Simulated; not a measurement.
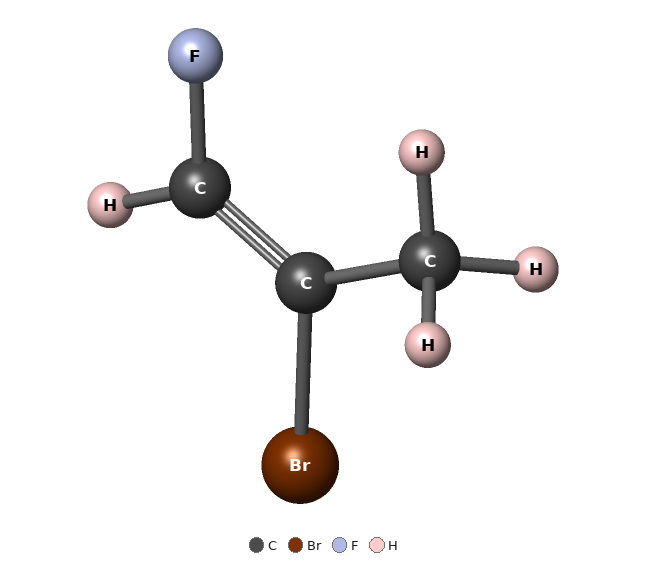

Harmonic vibrations computed with RKS PBE0-D4/def2-TZVP at a stationary point of the same level.

How many imaginary frequencies does it have?

Answer. A minimum: no imaginary frequency, and the lowest mode lies at 176 cm⁻¹.

List the wavenumbers.

Answer. 21 modes: 176, 227, 260, 286, 387, 432, 741, 866, 987, 1060, 1109, 1176, 1348, 1411, 1466, 1473, 1755, 3055, 3120, 3151, 3241 cm⁻¹.

Cost: the PBE0-D4/def2-TZVP vibrational analysis behind this (9 atoms in its input) took 2.5 min of wall time on 4 threads (processor not recorded). The program was a development build.
